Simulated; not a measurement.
# Simulated STM of antimonene, 3 layers, AA', part 2 of 3

Aim: Tersoff-Hamann images and vacuum spectra of antimonene, 3 layers, AA'.

Plane-wave DFT, r2SCAN-D4, built-in PAW (the session's first sound run).

So far. Step 2 (Relaxation): The lattice constant a goes from 4.120 to 4.082 Å.

## 3. Images and spectra

This step: plane-wave DFT, r2SCAN-D4, built-in PAW; Tersoff-Hamann images.

In the Tersoff-Hamann model the current follows the density of the states between the Fermi level and the bias, at the tip's place. That density is a faint tail, so the mesh is dense, empty bands are added and converged tightly, and narrow windows give the spectrum.

The cell differs from the one that the last finished run ended in (c 52.950 → 30.561 Å).

File input.yaml:

```yaml
crystal:
  lattice:
    - [4.0820186975, 0.0, 0.0]
    - [-2.0410093488, 3.5351318908, 0.0]
    - [0.0, 0.0, 30.5611992527]
  atoms:
    - { symbol: Sb, position: [0.6666666667, 0.3333333333, 0.2781304467] }
    - { symbol: Sb, position: [0.3333333333, 0.6666666667, 0.3311218135] }
    - { symbol: Sb, position: [0.3333333333, 0.6666666667, 0.4734903348] }
    - { symbol: Sb, position: [0.6666666667, 0.3333333333, 0.5265096652] }
    - { symbol: Sb, position: [0.6666666667, 0.3333333333, 0.6688781865] }
    - { symbol: Sb, position: [0.3333333333, 0.6666666667, 0.7218695533] }
kpoints:
  mp_grid: { grid: [18, 18, 1] }
hamiltonian:
  xc: r2scan
  dispersion: d4
scf:
  occupations: { method: fermi_dirac, width: 0.05 }
  convergence: { dr2_threshold: 1.0e-09 }
  n_extra_bands: 13
efield:
  axis: 3
  dipole_correction: true
  ramp_position: 0.97
  ramp_width: 0.06
output:
  band_densities:
    - { e_range: [-0.8, 0] }
    - { e_range: [-2.0, 0] }
    - { e_range: [-3.0, 0] }
    - { e_range: [0, 0.8] }
    - { e_range: [0, 2.0] }
    - { e_range: [0, 3.0] }
    - { e_range: [-3.0, -2.8] }
    - { e_range: [-2.8, -2.6] }
    - { e_range: [-2.6, -2.4] }
    - { e_range: [-2.4, -2.2] }
    - { e_range: [-2.2, -2.0] }
    - { e_range: [-2.0, -1.8] }
    - { e_range: [-1.8, -1.6] }
    - { e_range: [-1.6, -1.4] }
    - { e_range: [-1.4, -1.2] }
    - { e_range: [-1.2, -1.0] }
    - { e_range: [-1.0, -0.8] }
    - { e_range: [-0.8, -0.6] }
    - { e_range: [-0.6, -0.4] }
    - { e_range: [-0.4, -0.2] }
    - { e_range: [-0.2, 0.0] }
    - { e_range: [0.0, 0.2] }
    - { e_range: [0.2, 0.4] }
    - { e_range: [0.4, 0.6] }
    - { e_range: [0.6, 0.8] }
    - { e_range: [0.8, 1.0] }
    - { e_range: [1.0, 1.2] }
    - { e_range: [1.2, 1.4] }
    - { e_range: [1.4, 1.6] }
    - { e_range: [1.6, 1.8] }
    - { e_range: [1.8, 2.0] }
    - { e_range: [2.0, 2.2] }
    - { e_range: [2.2, 2.4] }
    - { e_range: [2.4, 2.6] }
    - { e_range: [2.6, 2.8] }
    - { e_range: [2.8, 3.0] }
  band_residual_tolerance: 0.0001
  dos: { projected: true, e_range: [-5, 4] }
  write_potential: true
  write_density: true
  volumetric_format: npy
```

The run is started by

```bash
$ dft run input.yaml --threads 4 --pin off --max-ram 6144MiB --backend cpu --events-out ev --progress --plain --runs-dir out
```

Numbers of over 12 decimals in the logs are rounded to 6 here.

Log:

```text
[...]
Crystal: 6 atoms, lattice volume = 441.013 Å³
Basis set: ecut = 500 eV, 11265 PW (Γ), exchange–correlation on 120×120×900 points (64 copies of the dense FFT grid, shifted against one another)
Bands: 58, of which v1, the nominal top of the filled ones, is band 45 counted from 1 (44 counted from 0)
Symmetry: 6 space group operations
k-points: 37 of 324 (time reversal used)
[...]
SCF iter   1: F=—  HF=-38994.919231 eV  |F-HF|=—  |Δ(HF+E_count)|=         —  Δρ=3.34e-3  dr2=3.04e-2  dr2_τ=1.08e-2  ethr=1.77e-3  p=0.000 e·Å  D=5.90e-14 V/Å  ΔV_dip=-0.00 eV  dr2_dipole=2.40e-8  V_vac-E_F(+/−)=4.51/4.51 eV  ⟨swp⟩=10.4  Hψ=10470  notcnv=0  defer=57
efield: sawtooth ramp at fractional position 0.9700 (set: `efield.ramp_position`, or a place that a band, a saddle search or an elastic batch's reference lends), width 0.0600; the density the first Hamiltonian is built on has a dipole p = 0.000 e·Å; the dipole correction subtracts the counter field D = 5.90e-14 V/Å, which shifts the + side's vacuum level by -0.00 eV against the − side's; the planar-averaged density in the ramp window peaks in size at 1.7e-5 e/Å³
[...]
SCF iter   2: F=—  HF=-38994.949822 eV  |F-HF|=—  |Δ(HF+E_count)|=   3.06e-2  Δρ=1.49e-3  dr2=1.21e-2  dr2_τ=1.27e-4  ethr=3.37e-5  p=0.000 e·Å  D=3.20e-5 V/Å  ΔV_dip=-0.00 eV  dr2_dipole=7.53e-8  V_vac-E_F(+/−)=4.39/4.39 eV  ⟨swp⟩=2.0  Hψ=4478  notcnv=0  defer=148
[...]
SCF iter  14: F=-38994.952208 eV  HF=-38994.952208 eV  |F-HF|=5.09e-11  |Δ(HF+E_count)|=  3.06e-10  Δρ=1.01e-8  dr2=2.86e-12  dr2_τ=1.22e-14  ethr=1.00e-12  p=-0.000 e·Å  D=-4.31e-8 V/Å  ΔV_dip=0.00 eV  dr2_dipole=5.94e-14  V_vac-E_F(+/−)=4.39/4.39 eV  ⟨swp⟩=5.8  Hψ=5494  notcnv=0
SCF 1 converged in 14 iterations: F = -38994.952208 eV  dr2 = 2.86e-12
[...]
NSCF: frozen V_eff on 15 k-points
efield: sawtooth ramp at fractional position 0.9700 (kept from the solve that this one continues, or follows in the run), width 0.0600; the density the first Hamiltonian is built on has a dipole p = -0.000 e·Å; the dipole correction subtracts the counter field D = -4.31e-8 V/Å, which shifts the + side's vacuum level by +0.00 eV against the − side's; the planar-averaged density in the ramp window peaks in size at 8.0e-8 e/Å³
[...]
SCF converged after 14 iterations
an eigenvalue changed by more than its tolerance at an iteration that met the thresholds in force, so the SCF went on 2 times, its first undamped step at iteration 12: the last check found none over its tolerance
Free energy (F): -38994.952208 eV
[...]
Internal energy: -38994.952206 eV  (E = F + TS)
E sigma→0 (E₀):  -38994.952207 eV
Entropy (-TS):   -0.000002 eV (-0.000 meV/atom)
Fermi energy:    1.477920 eV
Dipole field:    D = 0.000000 V/Å  (p = 0.000000 e·Å, saw-weighted, corrected)
Work function:   Φ+ = 4.3869 eV   Φ− = 4.3869 eV
Levels:          The Fermi level and band energies are counted from a zero that moves with the ramp; work functions are not
[...]
--- Band table (eV; the first three rows and the last of 37) ---
  k-point 0: bands = [... 41 lower, 0.7778, 0.7963, 0.7963, 0.8068, 2.6852, 2.9431, 3.1242, 3.7634, ... 9 higher]
  k-point 1: bands = [... 41 lower, 0.6692, 0.6917, 0.7103, 0.8358, 2.9932, 3.2227, 3.3890, 3.6898, ... 9 higher]
  k-point 2: bands = [... 41 lower, 0.4481, 0.4707, 0.4892, 0.8508, 3.0833, 3.2166, 3.3309, 3.9263, ... 9 higher]
  k-point 36: bands = [... 41 lower, -1.1097, -1.1097, -0.8556, -0.8556, 2.2346, 2.4787, 2.7159, 4.2707, ... 9 higher]
--- Band densities, each state counted as filled ---
  window                                       electrons  max residual (eV)  cut levels
  e_range: [-0.8, 0]                            0.635802             1.2e-6           0
  e_range: [-2, 0]                              6.259259             1.2e-6           0
  e_range: [-3, 0]                             11.462963             2.0e-6           0
  e_range: [0, 0.8]                             0.271605             6.3e-6           0
  e_range: [0, 2]                               6.092593             8.9e-6           0
  e_range: [0, 3]                              12.746914             8.2e-6           0
  e_range: [-3, -2.8]                           0.876543             2.0e-6           0
  e_range: [-2.8, -2.6]                         0.777778             1.9e-6           0
  e_range: [-2.6, -2.4]                         1.135802             1.1e-6           0
  e_range: [-2.4, -2.2]                         1.117284             1.2e-6           0
  e_range: [-2.2, -2]                           1.296296             1.5e-6           0
  e_range: [-2, -1.8]                           1.395062             6.8e-7           0
  e_range: [-1.8, -1.6]                         1.481481             6.4e-7           0
  e_range: [-1.6, -1.4]                         0.629630             6.5e-7           0
  e_range: [-1.4, -1.2]                         1.117284             1.2e-6           0
  e_range: [-1.2, -1]                           0.666667             1.2e-6           0
  e_range: [-1, -0.8]                           0.333333             1.0e-6           0
  e_range: [-0.8, -0.6]                         0.635802             1.2e-6           0
  e_range: [-0.6, -0.4]                         0.000000                  -           0
  e_range: [-0.4, -0.2]                         0.000000                  -           0
  e_range: [-0.2, 0]                            0.000000                  -           0
  e_range: [0, 0.2]                             0.000000                  -           0
  e_range: [0.2, 0.4]                           0.000000                  -           0
  e_range: [0.4, 0.6]                           0.037037             5.2e-6           0
  e_range: [0.6, 0.8]                           0.234568             6.3e-6           0
  e_range: [0.8, 1]                             0.419753             7.0e-6           0
  e_range: [1, 1.2]                             0.907407             7.0e-6           0
  e_range: [1.2, 1.4]                           1.185185             7.1e-6           0
  e_range: [1.4, 1.6]                           1.228395             8.3e-6           0
  e_range: [1.6, 1.8]                           1.154321             8.9e-6           0
  e_range: [1.8, 2]                             0.925926             7.0e-6           0
  e_range: [2, 2.2]                             0.870370             8.8e-6           0
  e_range: [2.2, 2.4]                           1.185185             7.7e-6           0
  e_range: [2.4, 2.6]                           1.296296             8.9e-6           0
  e_range: [2.6, 2.8]                           1.598765             8.2e-6           0
  e_range: [2.8, 3]                             1.703704             7.2e-6           0
```

Elapsed: 2.1 min, on 4 threads of Arm Neoverse V1, shared host; peak memory 2.3 GiB.

Reading the cycles: dr2 is the Hartree energy of the density residual (eV), the measure of convergence; HF is the Harris–Foulkes estimate of the energy, which meets the free energy F at convergence.

This step gave:

* dipole along the normal: 4.33e-7 e·Å
* decay constant at -0.8 V: 1.146 Å⁻¹
* decay constant at -2 V: 1.253 Å⁻¹
* decay constant at -3 V: 1.284 Å⁻¹
* decay constant at +0.8 V: 1.108 Å⁻¹
* decay constant at +2 V: 1.004 Å⁻¹
* decay constant at +3 V: 0.9373 Å⁻¹

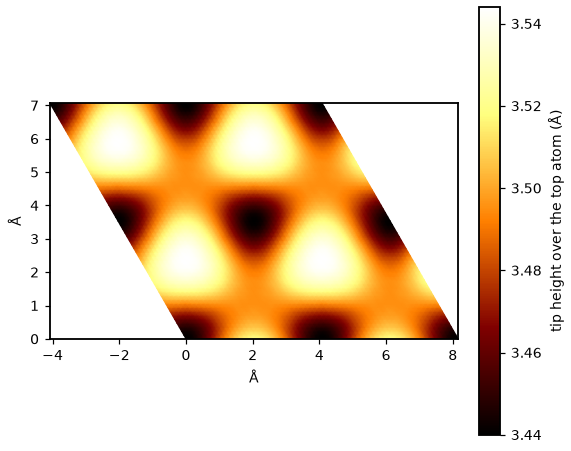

Tip height over the top atom over a1 and a2. Constant current at the density 5.719e-04 e/Å^3, sample bias +3 V. The cell is repeated, with its origin at the lower left corner.

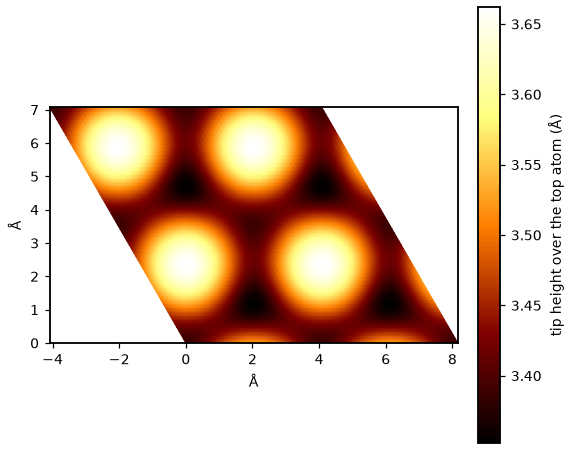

Tip height over the top atom over a1 and a2. Constant current at the density 2.524e-05 e/Å^3, sample bias -0.8 V. The cell is repeated, with its origin at the lower left corner.

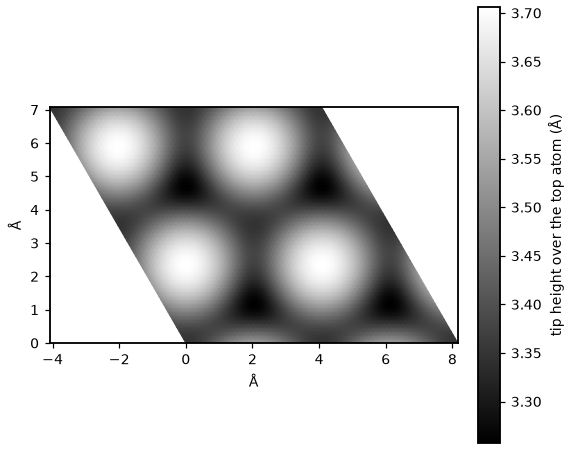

Tip height over the top atom over a1 and a2. Constant current at the density 1.176e-04 e/Å^3, sample bias -2 V. The cell is repeated, with its origin at the lower left corner.

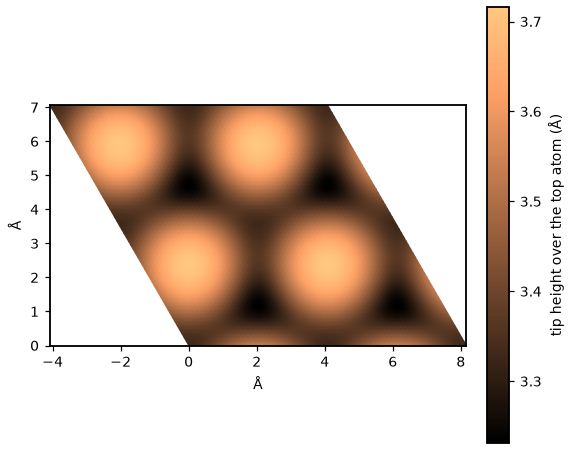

Tip height over the top atom over a1 and a2. Constant current at the density 1.354e-04 e/Å^3, sample bias -3 V. The cell is repeated, with its origin at the lower left corner.

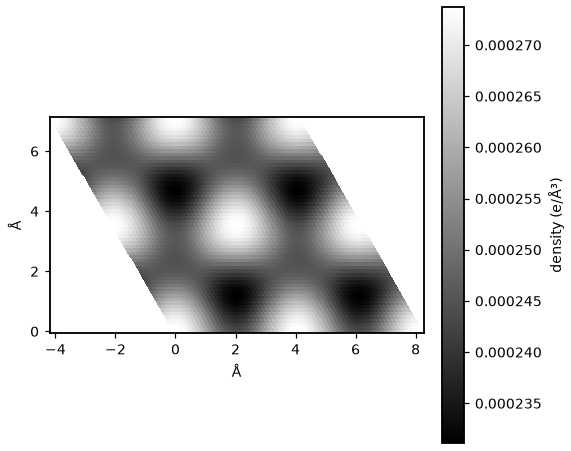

Density over a1 and a2. Constant height 3.5 Å over the top atom, sample bias +2 V. The cell is repeated, with its origin at the lower left corner.

Local density of states 4 A over the top atom against energy, zero at the Fermi level of the run, which the smearing sets inside the gap; values in e/(Å³ eV):

| energy (eV) | mean over the cell | over Sb (atom 6) |
| --- | --- | --- |
| -2.90 | 3.3e-6 | 5.6e-6 |
| -2.50 | 3.1e-6 | 7.6e-6 |
| -2.30 | 4.0e-6 | 8.4e-6 |
| -1.90 | 1.1e-5 | 2.3e-5 |
| -1.50 | 8.3e-6 | 1.5e-5 |
| -1.10 | 3.1e-5 | 4.4e-5 |
| -0.90 | 4.3e-6 | 7.5e-6 |
| -0.50 | 0 | 0 |
| -0.10 | 0 | 0 |
| 0.10 | 0 | 0 |
| 0.50 | 1.8e-6 | 1.7e-6 |
| 0.90 | 2.4e-5 | 2.2e-5 |
| 1.10 | 6.1e-5 | 5.7e-5 |
| 1.50 | 9.4e-5 | 9.2e-5 |
| 1.90 | 7.6e-5 | 8.1e-5 |
| 2.30 | 7.7e-5 | 8.4e-5 |
| 2.50 | 1.1e-4 | 1.2e-4 |
| 2.90 | 1.9e-4 | 2.4e-4 |

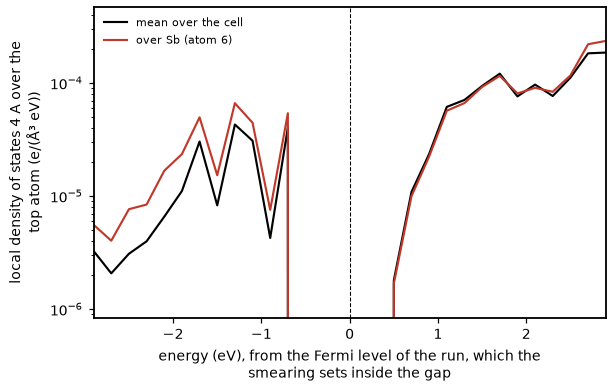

Local density of states 4 A over the top atom, plotted against energy.

States from -0.8 to 0 eV. Table of planar mean of the window's density by height over the top atom:

| height over the top atom (Å) | planar mean of the window's density (e/Å³) |
| --- | --- |
| 1.50 | 0.00157 |
| 1.75 | 0.00102 |
| 2.00 | 6.4e-4 |
| 2.25 | 3.9e-4 |
| 2.50 | 2.3e-4 |
| 2.75 | 1.3e-4 |
| 3.00 | 7.7e-5 |
| 3.25 | 4.4e-5 |
| 3.50 | 2.5e-5 |
| 3.75 | 1.4e-5 |
| 4.00 | 8.1e-6 |
| 4.25 | 4.5e-6 |
| 4.50 | 2.5e-6 |
| 4.75 | 1.4e-6 |
| 5.00 | 7.9e-7 |
| 5.25 | 4.4e-7 |
| 5.50 | 2.4e-7 |
| 5.75 | 1.4e-7 |
| 6.00 | 7.5e-8 |
| 6.25 | 4.2e-8 |
| 6.50 | 2.3e-8 |
| 6.75 | 1.3e-8 |

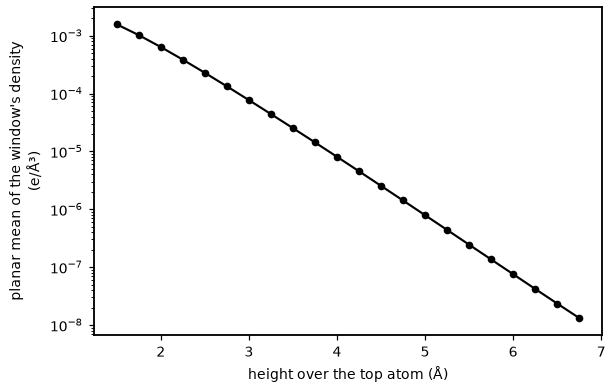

Planar mean of the window's density against height over the top atom.

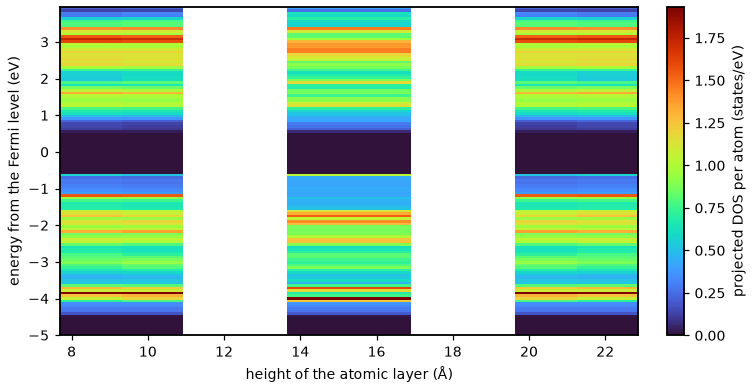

Projected DOS per atom over height of the atomic layer and energy from the Fermi level. Layers: Sb Sb Sb Sb Sb Sb from below.

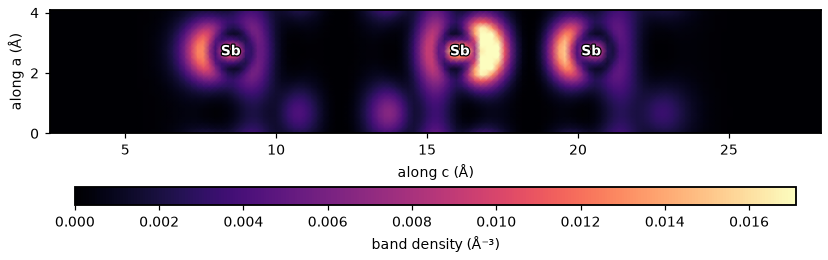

Band density in the ca plane at fractional y = 0.333, with atoms of Sb within 0.2 Å of it. The far vacuum is left out of the map.

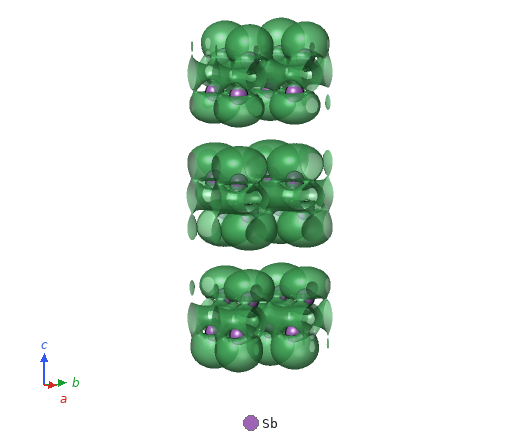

Surface of band density = 0.0031 Å⁻³, which holds about 70 % of the integral of its size. 2×2×1 cells are drawn.

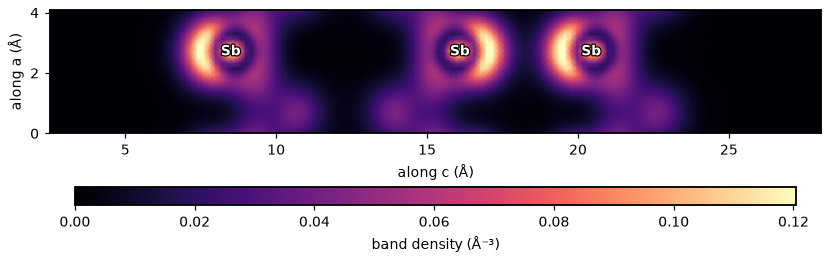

Band density in the ca plane at fractional y = 0.333, with atoms of Sb within 0.2 Å of it. The far vacuum is left out of the map.

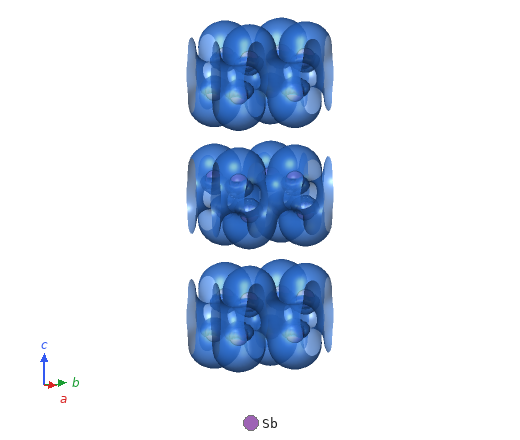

Surface of band density = 0.029 Å⁻³, which holds about 70 % of the integral of its size. 2×2×1 cells are drawn.

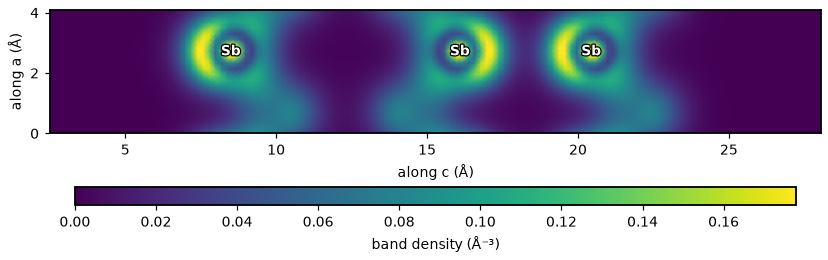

Band density in the ca plane at fractional y = 0.333, with atoms of Sb within 0.2 Å of it. The far vacuum is left out of the map.

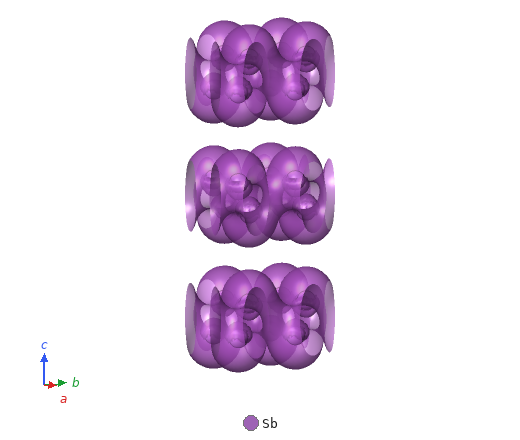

Surface of band density = 0.055 Å⁻³, which holds about 70 % of the integral of its size. 2×2×1 cells are drawn.

Over the biases and setpoints the corrugation runs from 0.086 to 0.49 Å.

(Continued in part 3 of 3.)

[Logs are printed without paths, hosts, clocks, repeated set-up lines and the standing remarks that a program may print on its own settings, such as how far it seeks lower states.]

[Hosts, paths, dates, database ids (printed as entryN), source tags and the programs' standing remarks are cut or masked in the printed files.]
